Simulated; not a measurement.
Below: the electronic bands of W wire along [111], 19 atoms a period.

Computed with an electronic-structure code: DFT PBE, plane waves, PAW; bands of a perfect wire; PAW set soft_1. Run with cutoff 420 eV, 1×1×30 k-mesh, Fermi-Dirac occupations, smearing width 0.05 eV, PAW set soft 1. The program's warnings: xc potential rough in thin density. Spin-orbit coupling is left out.

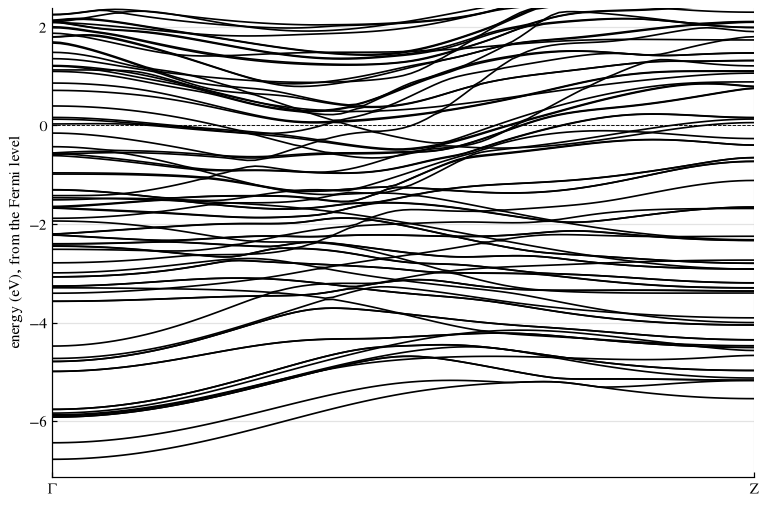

Electronic bands along the path.

Q: What does this show?

Of the bands kept, 11 cross the Fermi level on this path. An even count of 266 valence electrons could fill 133 bands, but bands overlap in energy here, so the system is a metal.

The run (SCF, bands and DOS, PBE, W, 19 atoms, k-mesh 1×1×30, cutoff 420 eV) took 3.8 min on 4 threads of Arm Neoverse V1, shared host.

[Hosts, paths, dates, database ids (printed as entryN), source tags and the programs' standing remarks are cut or masked in the printed files.]
